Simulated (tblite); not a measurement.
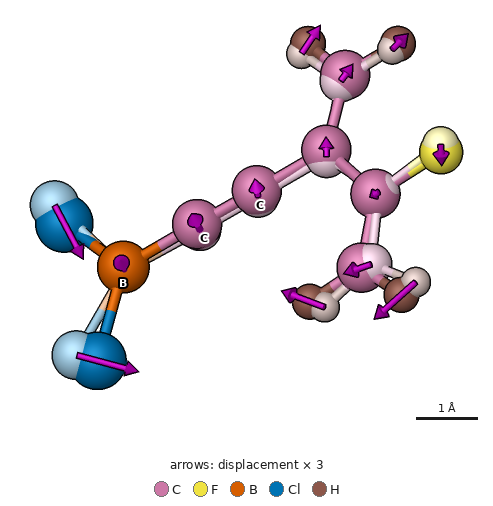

A relaxation of C₆H₄BCl₂F. The starting structure is drawn faded, the final one solid; purple arrows show the displacements, magnified 3 times. The two geometries are superimposed by the best rigid fit.

Style: ball-and-stick. Shown at a tilt.

Method: GFN2-xTB geometry optimisation, gas phase in tblite. 

What happened in the run?

Answer. A Cl atom moves most after the best rigid fit: 0.36 Å. Largest moves by element: Cl 0.36 Å, H 0.33 Å, B 0.29 Å, C 0.18 Å, F 0.13 Å. Among the contacts that change: B–Cl 1.861 → 1.722 Å, B–C 1.557 → 1.502 Å, C–C 1.435 → 1.465 Å, C–C 1.306 → 1.326 Å. Among the angles between lasting bonds that change: C–C–C 124.9° → 116.5°, C–C–C 116.0° → 120.9°, H–C–H 122.3° → 117.7°. After 78 geometry steps the energy has fallen by 16.0 kcal/mol.

Cost: the GFN2-xTB geometry optimisation behind this (14 atoms in its input) took 0.69 s on one thread of Arm Neoverse V1, with a peak memory of 0.18 GiB. The host was shared with other jobs, which can slow a run.
